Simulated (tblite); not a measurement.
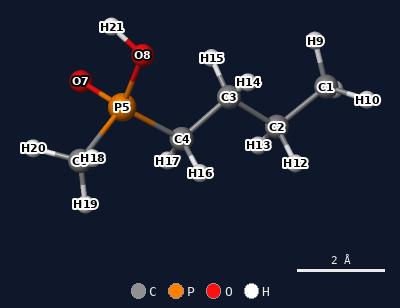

C5H13O2P, before the relaxation. The picture is a ball-and-stick view, seen at a tilt.

All numbers below come from tblite 0.8.0, GFN2-xTB geometry optimisation, gas phase.

```xyz
21

C    -3.3432    0.3076   -0.3869
C    -2.1337   -0.4842    0.0463
C    -0.8601    0.3196   -0.0195
C     0.2957   -0.5151    0.4173
P     1.8667    0.3659    0.3747
C     3.2861   -0.7615    0.2537
O     2.0300    1.0839    1.7085
O     1.9662    1.4922   -0.8788
H    -3.1080    1.3952   -0.4926
H    -3.8290   -0.1108   -1.2764
H    -4.1068    0.2370    0.4361
H    -2.0899   -1.3823   -0.5980
H    -2.2595   -0.8514    1.0995
H    -0.7098    0.5986   -1.0991
H    -0.8886    1.2721    0.5486
H     0.3916   -1.3585   -0.3105
H     0.0963   -0.9616    1.4108
H     3.6432   -0.7462   -0.7927
H     3.0662   -1.7756    0.5831
H     4.1054   -0.3449    0.9191
H     2.5723    2.2370   -0.6342
```

Question: What does the optimiser find from here?

Answer: The energy falls by 22.3 kcal/mol in 145 geometry steps. The atom that moves furthest after the best rigid fit is H10 (1.26 Å). By element the largest moves are H 1.26 Å, O 0.61 Å, C 0.25 Å, P 0.07 Å. Some distances before and after: P5–O8 1.688 → 1.618 Å, P5–O7 1.524 → 1.468 Å, C1–H11 1.125 → 1.087 Å, C4–P5 1.802 → 1.837 Å. Among the angles between lasting bonds that change: C6–P5–O7 105.5° → 115.7°, C4–P5–O8 113.3° → 103.5°, C4–P5–O7 107.7° → 115.7°. Among other motions, groups turn about C1–C2 by about 55°, P5–O8 by about 35°, P5–C6 by about 30°.

History of the run:

```csv
step,"E − E(0), kcal/mol"
0,0.00
1,-7.84
2,-10.86
3,-13.00
4,-15.47
5,-16.00
6,-16.36
7,-16.55
8,-16.82
9,-17.01
10,-17.15
17,-17.75
24,-18.35
31,-19.13
38,-19.72
46,-20.70
53,-21.30
60,-21.45
67,-21.61
74,-21.72
81,-21.78
88,-21.87
95,-21.98
102,-22.09
109,-22.11
117,-22.16
124,-22.21
131,-22.25
138,-22.26
145,-22.26
```

The structure at the end:

```xyz
21

C    -3.3309    0.4226   -0.2278
C    -2.1386   -0.5044   -0.0248
C    -0.8290    0.2766    0.0496
C     0.3837   -0.6284    0.2145
P     1.8820    0.4261    0.3419
C     3.3097   -0.7093    0.5002
O     1.8167    1.5085    1.3317
O     2.0550    1.0202   -1.1536
H    -3.4056    1.1302    0.5948
H    -3.2233    0.9853   -1.1526
H    -4.2556   -0.1473   -0.2774
H    -2.0870   -1.2178   -0.8512
H    -2.2741   -1.0742    0.8974
H    -0.7077    0.8676   -0.8627
H    -0.8596    0.9722    0.8917
H     0.4907   -1.3064   -0.6320
H     0.3072   -1.2173    1.1298
H     3.3615   -1.3803   -0.3505
H     3.2120   -1.2774    1.4200
H     4.2126   -0.1055    0.5503
H     2.0713    1.9761   -1.0803
```

The end point in the same view:

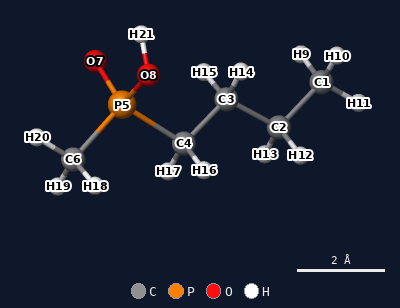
